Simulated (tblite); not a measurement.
**Geometry relaxation, with input and output: C5H8OSSi**

The run: geometry relaxation of C5H8OSSi. Method and program: GFN2-xTB geometry optimisation, gas phase (tblite 0.8.0).

It belongs to a series of runs on one base structure; here: H on C replaced by SH.

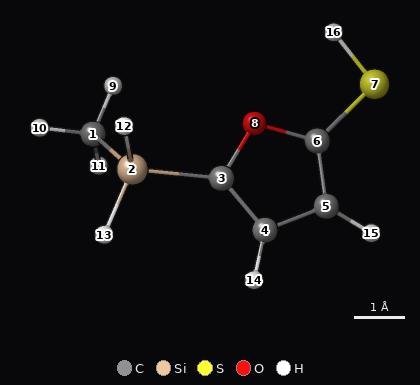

*The structure as given in the input (ball-and-stick view, seen at a tilt; atoms are numbered from 1 in the order of the input).*

Bond lengths as drawn: C–C 1.38 to 1.41 Å, C–H 1.07 to 1.11 Å, C–O 1.35 to 1.38 Å, C–S 1.74 Å, C–Si 1.83 to 1.87 Å, H–S 1.34 Å and H–Si 1.49 Å.

Results in brief

```tsv
quantity	value
outcome	converged
total energy	−647.7455 eV
hardware	1 CPU thread, shared host
wall time	0.51 s
peak memory	0.18 GiB
```

Input
```
{"job": {"kind": "relax", "xc": "GFN2-xTB", "basis": "xTB"}, "charge": 0, "multiplicity": 1}
C     -2.354000     0.902300    -0.588200
Si    -1.742300    -0.254900     0.692900
C      0.086700    -0.495300     0.360900
C      0.885100    -1.595800     0.143500
C      2.201900    -1.134700    -0.059900
C      2.144400     0.239200     0.009900
S      3.439300     1.393400    -0.170800
O      0.876200     0.635300     0.272700
H     -1.852000     1.870900    -0.528500
H     -3.439600     1.083300    -0.461300
H     -2.209000     0.504500    -1.596100
H     -1.946700     0.290200     2.068600
H     -2.438800    -1.568500     0.615700
H      0.561500    -2.635300     0.158100
H      3.083800    -1.715600    -0.258200
H      2.695800     2.490200     0.047600
```

The first line tells a small driver script what to run in tblite; the rest is the geometry in Å.

Run as:
```bash
OMP_NUM_THREADS=1 python <driver script> task.json out
```

The program's output
```
step      E/eV     max force
  0    -647.63132    1.822
  1    -647.70823    0.379
  2    -647.71557    0.198
  3    -647.72056    0.147
  4    -647.72333    0.168
  5    -647.72610    0.139
  6    -647.72876    0.181
  7    -647.73182    0.177
  8    -647.73499    0.142
  9    -647.73792    0.112
 10    -647.73974    0.069
 11    -647.74058    0.070
 12    -647.74115    0.064
 13    -647.74183    0.075
 14    -647.74255    0.081
 15    -647.74310    0.057
 16    -647.74344    0.043
 17    -647.74370    0.038
 18    -647.74396    0.042
 19    -647.74421    0.038
 20    -647.74438    0.030
 21    -647.74448    0.026
 22    -647.74456    0.026
 23    -647.74463    0.025
 24    -647.74469    0.019
 25    -647.74474    0.015
 26    -647.74478    0.021
 27    -647.74483    0.022
 28    -647.74490    0.020
 29    -647.74496    0.020
 30    -647.74501    0.017
 31    -647.74505    0.017
 32    -647.74510    0.019
 33    -647.74516    0.023
 34    -647.74522    0.025
 35    -647.74527    0.019
 36    -647.74530    0.016
 37    -647.74534    0.019
 38    -647.74539    0.019
 39    -647.74543    0.014
 40    -647.74546    0.012
 41    -647.74547    0.010
```

Trajectory as extended XYZ (Å, eV, eV/Å), 14 of the 42 frames kept, from step=0 to step=41
```
16
Properties=species:S:1:pos:R:3:forces:R:3 step=0 energy=-647.63132
C    -2.3540    0.9023   -0.5882   -1.0900   1.0690  -0.9940
Si   -1.7423   -0.2549    0.6929    0.2840  -1.1210   1.3970
C     0.0867   -0.4953    0.3609    0.7620  -0.0010  -0.1520
C     0.8851   -1.5958    0.1435   -0.3070  -0.1070   0.2250
C     2.2019   -1.1347   -0.0599    0.1610   0.2790  -0.1530
C     2.1444    0.2392    0.0099   -0.7270  -0.6800   0.1990
S     3.4393    1.3934   -0.1708   -0.0940   0.2930   0.0360
O     0.8762    0.6353    0.2727    0.1290  -0.3060  -0.0680
H    -1.8520    1.8709   -0.5285   -0.1110  -0.1390  -0.0960
H    -3.4396    1.0833   -0.4613    0.5830  -0.0110  -0.1490
H    -2.2090    0.5045   -1.5961   -0.0250   0.1470   0.1410
H    -1.9467    0.2902    2.0686    0.0940  -0.1070  -0.3570
H    -2.4388   -1.5685    0.6157    0.2660   0.2820  -0.0100
H     0.5615   -2.6353    0.1581    0.1490   0.5910  -0.0200
H     3.0838   -1.7156   -0.2582   -0.1140   0.0600   0.0250
H     2.6958    2.4902    0.0476    0.0410  -0.2490  -0.0250
16
Properties=species:S:1:pos:R:3:forces:R:3 step=3 energy=-647.72056
C    -2.3724    0.9179   -0.6014    0.0390  -0.0710   0.0920
Si   -1.7314   -0.2789    0.7232    0.0440   0.0800  -0.1150
C     0.1001   -0.4953    0.3598    0.0020  -0.0480   0.0500
C     0.8878   -1.5953    0.1514   -0.0410   0.0310   0.0650
C     2.2019   -1.1366   -0.0666    0.0950   0.0030  -0.0440
C     2.1316    0.2255    0.0158    0.0100   0.0190   0.0120
S     3.4300    1.3965   -0.1689   -0.0560  -0.0940   0.0030
O     0.8768    0.6269    0.2715    0.0150   0.0140   0.0180
H    -1.8564    1.8718   -0.5347   -0.0620   0.0150  -0.0660
H    -3.4344    1.0893   -0.4690   -0.0460   0.0900  -0.0790
H    -2.2113    0.5113   -1.5968   -0.0390   0.0750  -0.0020
H    -1.9419    0.2870    2.0592    0.0580   0.0090   0.0470
H    -2.4273   -1.5627    0.6157    0.1080  -0.0690   0.0070
H     0.5648   -2.6159    0.1577   -0.0290   0.0060   0.0100
H     3.0812   -1.7137   -0.2579    0.0340  -0.0280  -0.0210
H     2.6932    2.4811    0.0475   -0.1330  -0.0310   0.0240
16
Properties=species:S:1:pos:R:3:forces:R:3 step=6 energy=-647.72876
C    -2.3748    0.9161   -0.5961   -0.0760   0.1180  -0.1140
Si   -1.7238   -0.2773    0.7211   -0.0860   0.0410  -0.0060
C     0.1035   -0.4973    0.3668    0.0230   0.0320   0.0290
C     0.8922   -1.5935    0.1605   -0.0030  -0.0600  -0.0410
C     2.2063   -1.1389   -0.0724   -0.0240  -0.0120   0.0670
C     2.1305    0.2215    0.0185    0.0190  -0.0090  -0.0380
S     3.4193    1.3893   -0.1676    0.0640   0.1060  -0.0090
O     0.8778    0.6255    0.2744    0.0340   0.0120   0.0410
H    -1.8658    1.8749   -0.5452    0.0000   0.0150   0.0200
H    -3.4390    1.1033   -0.4817    0.0180  -0.0080   0.0160
H    -2.2174    0.5231   -1.5978   -0.0120  -0.0180   0.0040
H    -1.9313    0.2865    2.0607    0.0530   0.0020   0.0140
H    -2.4070   -1.5694    0.6166    0.0960  -0.0430   0.0030
H     0.5616   -2.6090    0.1593   -0.0330  -0.1040   0.0290
H     3.0859   -1.7171   -0.2610    0.0130  -0.0080  -0.0260
H     2.6745    2.4712    0.0505   -0.0880  -0.0630   0.0130
16
Properties=species:S:1:pos:R:3:forces:R:3 step=9 energy=-647.73792
C    -2.3861    0.9284   -0.6034    0.0160   0.0130  -0.0180
Si   -1.7257   -0.2662    0.7140    0.0430  -0.0290   0.0500
C     0.1096   -0.4973    0.3801   -0.0260  -0.0120  -0.0380
C     0.8935   -1.5992    0.1663   -0.0340   0.0080  -0.0190
C     2.2103   -1.1450   -0.0697   -0.0520  -0.0610   0.0230
C     2.1350    0.2161    0.0163    0.0640  -0.0410   0.0130
S     3.4150    1.3955   -0.1674   -0.0040   0.0750   0.0000
O     0.8857    0.6241    0.2846    0.0430  -0.0750   0.0020
H    -1.8767    1.8843   -0.5552    0.0570   0.0880   0.0400
H    -3.4467    1.1208   -0.4949   -0.0840  -0.0250   0.0620
H    -2.2272    0.5344   -1.6014    0.0050  -0.0630  -0.0850
H    -1.9093    0.2868    2.0652    0.0050   0.0010  -0.0590
H    -2.3646   -1.5851    0.6181    0.0490   0.0470  -0.0090
H     0.5529   -2.6160    0.1666    0.0410   0.0440   0.0260
H     3.0921   -1.7218   -0.2692   -0.0850   0.0350   0.0040
H     2.6345    2.4494    0.0568   -0.0370  -0.0070   0.0060
16
Properties=species:S:1:pos:R:3:forces:R:3 step=13 energy=-647.74183
C    -2.3881    0.9344   -0.6080    0.0010   0.0010   0.0000
Si   -1.7208   -0.2613    0.7112   -0.0010   0.0250  -0.0280
C     0.1107   -0.4970    0.3788    0.0210   0.0280  -0.0170
C     0.8898   -1.6006    0.1663    0.0150  -0.0180  -0.0080
C     2.2071   -1.1518   -0.0670    0.0310   0.0080  -0.0060
C     2.1430    0.2090    0.0194   -0.0210   0.0110   0.0220
S     3.4111    1.4038   -0.1672   -0.0260   0.0000   0.0080
O     0.8938    0.6182    0.2881   -0.0070   0.0440  -0.0070
H    -1.8766    1.8937   -0.5546   -0.0280  -0.0410  -0.0100
H    -3.4532    1.1218   -0.4911    0.0640  -0.0300   0.0240
H    -2.2316    0.5335   -1.6081   -0.0150   0.0320   0.0410
H    -1.9014    0.2889    2.0605   -0.0090   0.0260  -0.0110
H    -2.3433   -1.5853    0.6170    0.0020   0.0120  -0.0130
H     0.5541   -2.6164    0.1730   -0.0100  -0.0290   0.0070
H     3.0856   -1.7247   -0.2724    0.0140  -0.0730  -0.0060
H     2.6121    2.4427    0.0606   -0.0300   0.0030   0.0060
16
Properties=species:S:1:pos:R:3:forces:R:3 step=16 energy=-647.74344
C    -2.3872    0.9359   -0.6085   -0.0010   0.0000   0.0030
Si   -1.7151   -0.2558    0.7061   -0.0100  -0.0240   0.0340
C     0.1135   -0.4945    0.3740    0.0110  -0.0220   0.0130
C     0.8896   -1.6015    0.1655    0.0220   0.0110  -0.0070
C     2.2085   -1.1555   -0.0667    0.0180   0.0000   0.0150
C     2.1465    0.2054    0.0252    0.0030   0.0120  -0.0330
S     3.4037    1.4084   -0.1655    0.0170   0.0340   0.0110
O     0.8981    0.6187    0.2883   -0.0060  -0.0070  -0.0100
H    -1.8795    1.8952   -0.5554   -0.0030   0.0120  -0.0160
H    -3.4501    1.1176   -0.4838   -0.0090  -0.0060   0.0220
H    -2.2362    0.5369   -1.6083   -0.0010   0.0140  -0.0130
H    -1.8990    0.2945    2.0547   -0.0060   0.0280  -0.0050
H    -2.3308   -1.5819    0.6139   -0.0180  -0.0050  -0.0140
H     0.5546   -2.6181    0.1781   -0.0180   0.0000  -0.0100
H     3.0817   -1.7368   -0.2746    0.0130  -0.0290   0.0080
H     2.5940    2.4402    0.0637   -0.0100  -0.0170   0.0010
16
Properties=species:S:1:pos:R:3:forces:R:3 step=19 energy=-647.74421
C    -2.3867    0.9361   -0.6079    0.0040  -0.0050   0.0080
Si   -1.7137   -0.2562    0.7073    0.0180   0.0040  -0.0180
C     0.1156   -0.4956    0.3739   -0.0010  -0.0090   0.0060
C     0.8924   -1.6021    0.1645   -0.0020  -0.0040   0.0180
C     2.2125   -1.1566   -0.0651   -0.0060  -0.0050  -0.0110
C     2.1485    0.2053    0.0230    0.0240  -0.0190  -0.0170
S     3.4030    1.4140   -0.1630    0.0020  -0.0140   0.0080
O     0.8993    0.6180    0.2866    0.0230  -0.0270  -0.0130
H    -1.8815    1.8969   -0.5581   -0.0010   0.0100   0.0020
H    -3.4494    1.1148   -0.4775   -0.0140   0.0020   0.0090
H    -2.2385    0.5405   -1.6094   -0.0060  -0.0030  -0.0060
H    -1.8992    0.3014    2.0520   -0.0050   0.0190   0.0070
H    -2.3291   -1.5814    0.6106   -0.0230  -0.0120  -0.0040
H     0.5526   -2.6181    0.1786    0.0130   0.0230  -0.0130
H     3.0817   -1.7458   -0.2739   -0.0070   0.0290   0.0190
H     2.5847    2.4377    0.0653   -0.0170   0.0120   0.0040
16
Properties=species:S:1:pos:R:3:forces:R:3 step=22 energy=-647.74456
C    -2.3864    0.9361   -0.6073   -0.0080   0.0070  -0.0040
Si   -1.7117   -0.2563    0.7068   -0.0070   0.0030  -0.0030
C     0.1173   -0.4966    0.3740    0.0070   0.0110   0.0000
C     0.8939   -1.6025    0.1654    0.0000  -0.0060   0.0050
C     2.2137   -1.1581   -0.0654    0.0010  -0.0070  -0.0080
C     2.1514    0.2035    0.0205   -0.0050  -0.0030   0.0000
S     3.4025    1.4161   -0.1608   -0.0050   0.0000   0.0060
O     0.9020    0.6159    0.2842    0.0030   0.0140  -0.0030
H    -1.8827    1.8984   -0.5589   -0.0070  -0.0050   0.0070
H    -3.4496    1.1129   -0.4729    0.0060   0.0020   0.0000
H    -2.2405    0.5419   -1.6101   -0.0110  -0.0010   0.0090
H    -1.9000    0.3067    2.0505    0.0030   0.0000  -0.0130
H    -2.3309   -1.5814    0.6084   -0.0060   0.0130   0.0030
H     0.5530   -2.6169    0.1775    0.0050  -0.0230  -0.0050
H     3.0816   -1.7481   -0.2716    0.0250   0.0050   0.0070
H     2.5789    2.4373    0.0663   -0.0010  -0.0090  -0.0010
16
Properties=species:S:1:pos:R:3:forces:R:3 step=25 energy=-647.74474
C    -2.3873    0.9368   -0.6071   -0.0030  -0.0020   0.0030
Si   -1.7112   -0.2558    0.7057    0.0050   0.0000   0.0020
C     0.1187   -0.4962    0.3743   -0.0050  -0.0130  -0.0060
C     0.8946   -1.6035    0.1668    0.0050  -0.0010  -0.0140
C     2.2145   -1.1598   -0.0666    0.0080   0.0040   0.0090
C     2.1526    0.2020    0.0189   -0.0030   0.0050   0.0040
S     3.4018    1.4167   -0.1589    0.0060   0.0000   0.0000
O     0.9040    0.6158    0.2826   -0.0110  -0.0070   0.0020
H    -1.8843    1.8989   -0.5585    0.0000   0.0040   0.0020
H    -3.4498    1.1128   -0.4708   -0.0110   0.0050   0.0010
H    -2.2431    0.5424   -1.6097   -0.0060  -0.0010  -0.0050
H    -1.8997    0.3095    2.0482    0.0040  -0.0020  -0.0080
H    -2.3327   -1.5800    0.6079   -0.0010   0.0140   0.0040
H     0.5540   -2.6187    0.1762    0.0060   0.0020   0.0040
H     3.0850   -1.7477   -0.2692    0.0070   0.0010   0.0020
H     2.5753    2.4359    0.0668    0.0000  -0.0090  -0.0010
16
Properties=species:S:1:pos:R:3:forces:R:3 step=28 energy=-647.74490
C    -2.3889    0.9374   -0.6067   -0.0050   0.0040  -0.0030
Si   -1.7100   -0.2551    0.7046    0.0040   0.0080  -0.0150
C     0.1194   -0.4981    0.3730    0.0020  -0.0130  -0.0150
C     0.8963   -1.6049    0.1655    0.0100  -0.0040  -0.0040
C     2.2167   -1.1604   -0.0659    0.0010   0.0070   0.0060
C     2.1530    0.2016    0.0184    0.0050  -0.0020   0.0100
S     3.4022    1.4169   -0.1571   -0.0020  -0.0110   0.0000
O     0.9038    0.6146    0.2814    0.0030  -0.0130  -0.0030
H    -1.8860    1.8999   -0.5576   -0.0040  -0.0030  -0.0060
H    -3.4515    1.1134   -0.4687   -0.0010   0.0010   0.0030
H    -2.2468    0.5428   -1.6097   -0.0040   0.0080   0.0020
H    -1.8987    0.3117    2.0450    0.0060   0.0060   0.0170
H    -2.3348   -1.5763    0.6082   -0.0080  -0.0120   0.0020
H     0.5562   -2.6203    0.1758    0.0080   0.0070   0.0020
H     3.0892   -1.7472   -0.2666   -0.0150   0.0100   0.0040
H     2.5724    2.4330    0.0670    0.0000   0.0060   0.0000
16
Properties=species:S:1:pos:R:3:forces:R:3 step=32 energy=-647.74510
C    -2.3920    0.9390   -0.6068    0.0020  -0.0010   0.0020
Si   -1.7086   -0.2536    0.7018   -0.0080  -0.0120   0.0130
C     0.1203   -0.5021    0.3680   -0.0090   0.0090  -0.0030
C     0.8997   -1.6074    0.1634   -0.0110   0.0010   0.0070
C     2.2196   -1.1606   -0.0639   -0.0010  -0.0080   0.0040
C     2.1541    0.2007    0.0204   -0.0030  -0.0010   0.0040
S     3.4020    1.4162   -0.1547    0.0010   0.0110   0.0030
O     0.9038    0.6116    0.2793   -0.0050   0.0080  -0.0040
H    -1.8889    1.9010   -0.5581   -0.0010   0.0090  -0.0090
H    -3.4541    1.1145   -0.4652   -0.0030   0.0010   0.0040
H    -2.2528    0.5451   -1.6101   -0.0040   0.0060  -0.0080
H    -1.8952    0.3155    2.0432    0.0150  -0.0040  -0.0070
H    -2.3386   -1.5734    0.6092    0.0020  -0.0010   0.0020
H     0.5610   -2.6227    0.1757    0.0050  -0.0140  -0.0050
H     3.0928   -1.7453   -0.2626    0.0110  -0.0110   0.0000
H     2.5691    2.4305    0.0670    0.0080   0.0080  -0.0010
16
Properties=species:S:1:pos:R:3:forces:R:3 step=35 energy=-647.74527
C    -2.3946    0.9405   -0.6067    0.0040  -0.0030   0.0020
Si   -1.7088   -0.2537    0.7004    0.0040   0.0000  -0.0070
C     0.1199   -0.5045    0.3625   -0.0040  -0.0040   0.0110
C     0.9015   -1.6098    0.1628   -0.0050   0.0030  -0.0030
C     2.2219   -1.1618   -0.0612   -0.0020  -0.0010   0.0060
C     2.1551    0.1996    0.0231   -0.0050   0.0000  -0.0110
S     3.4018    1.4167   -0.1521    0.0020   0.0010   0.0050
O     0.9033    0.6097    0.2764   -0.0070  -0.0050  -0.0030
H    -1.8921    1.9031   -0.5605    0.0000   0.0020   0.0030
H    -3.4564    1.1158   -0.4613    0.0010   0.0010   0.0020
H    -2.2589    0.5487   -1.6115   -0.0050  -0.0040  -0.0010
H    -1.8889    0.3185    2.0417    0.0130  -0.0090  -0.0110
H    -2.3423   -1.5724    0.6105    0.0060   0.0050   0.0030
H     0.5664   -2.6269    0.1746   -0.0010   0.0080  -0.0040
H     3.0969   -1.7451   -0.2588   -0.0040  -0.0060   0.0090
H     2.5678    2.4305    0.0668    0.0040   0.0100   0.0000
16
Properties=species:S:1:pos:R:3:forces:R:3 step=38 energy=-647.74539
C    -2.3959    0.9413   -0.6066   -0.0070   0.0070  -0.0090
Si   -1.7084   -0.2539    0.6984    0.0030   0.0060  -0.0140
C     0.1193   -0.5065    0.3606    0.0120  -0.0020  -0.0040
C     0.9020   -1.6109    0.1622    0.0120  -0.0050   0.0020
C     2.2230   -1.1627   -0.0586   -0.0010   0.0090  -0.0060
C     2.1547    0.1990    0.0230   -0.0020   0.0040  -0.0040
S     3.4016    1.4173   -0.1495   -0.0080  -0.0060   0.0050
O     0.9020    0.6081    0.2740    0.0050   0.0020  -0.0010
H    -1.8941    1.9046   -0.5616    0.0010  -0.0080   0.0040
H    -3.4576    1.1166   -0.4584    0.0040  -0.0010   0.0030
H    -2.2637    0.5504   -1.6124   -0.0020  -0.0030   0.0060
H    -1.8828    0.3189    2.0390    0.0060   0.0000   0.0080
H    -2.3439   -1.5710    0.6117    0.0000  -0.0080  -0.0010
H     0.5695   -2.6286    0.1731   -0.0110   0.0010   0.0000
H     3.0988   -1.7460   -0.2547   -0.0140   0.0020   0.0120
H     2.5679    2.4323    0.0666    0.0030   0.0020  -0.0010
16
Properties=species:S:1:pos:R:3:forces:R:3 step=41 energy=-647.74547
C    -2.3977    0.9425   -0.6072   -0.0020  -0.0030   0.0010
Si   -1.7077   -0.2536    0.6956    0.0010  -0.0040   0.0060
C     0.1197   -0.5084    0.3583   -0.0020   0.0040  -0.0090
C     0.9034   -1.6124    0.1619   -0.0020   0.0010   0.0010
C     2.2239   -1.1627   -0.0571   -0.0010   0.0000  -0.0060
C     2.1544    0.1989    0.0228    0.0010   0.0020   0.0030
S     3.4008    1.4174   -0.1469    0.0050   0.0030   0.0010
O     0.9013    0.6070    0.2719   -0.0010   0.0040  -0.0010
H    -1.8957    1.9055   -0.5622    0.0050  -0.0020   0.0010
H    -3.4586    1.1175   -0.4556   -0.0050   0.0020   0.0020
H    -2.2682    0.5516   -1.6130   -0.0010  -0.0020  -0.0030
H    -1.8765    0.3194    2.0374    0.0030  -0.0010   0.0010
H    -2.3448   -1.5706    0.6126    0.0020   0.0000  -0.0030
H     0.5709   -2.6300    0.1719   -0.0080   0.0000   0.0020
H     3.0992   -1.7468   -0.2501    0.0050  -0.0010   0.0060
H     2.5679    2.4337    0.0663    0.0000  -0.0040   0.0000
```

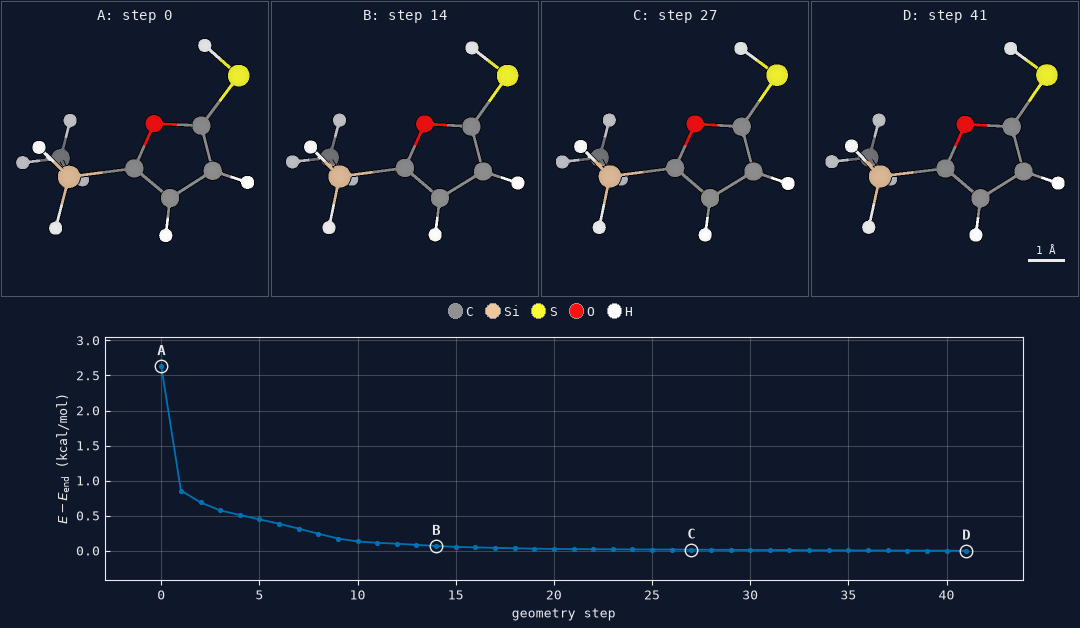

*Frames of the relaxation (ball-and-stick view, seen at a tilt) above the curves, on which the letters mark them (steps are counted from 0).*

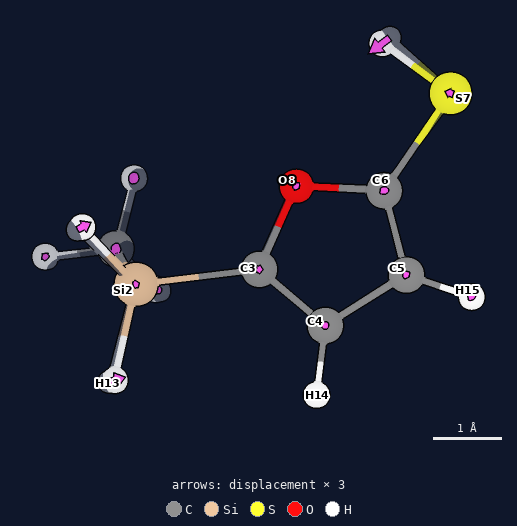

*Start (faint) and end (solid) with the displacements as pink arrows, magnified 3 times (ball-and-stick view, seen at a tilt). The two geometries are laid on each other by the best rigid fit.*

Over 41 geometry steps the energy falls by 2.63 kcal/mol. Largest force component: 1.4 eV/Å at the start, 0.009 eV/Å at the end. The atom that moves furthest after the best rigid fit is H16 (0.14 Å). Largest moves by element: H 0.14 Å, C 0.06 Å, S 0.05 Å, O 0.04 Å, Si 0.03 Å. Among the contacts that change: C1–Si2 1.832 → 1.898 Å, Si2–H12 1.494 → 1.469 Å, C1–H10 1.108 → 1.086 Å, C4–H14 1.089 → 1.071 Å. Among the angles that change: S7–C6–O8 121.5° → 118.1°, H12–Si2–H13 107.8° → 110.6°, C3–Si2–H13 109.5° → 106.9°. (Atoms are counted from 1 in the order of the input.)

Hardware: one thread of Arm Neoverse N1. The machine was shared with other jobs.
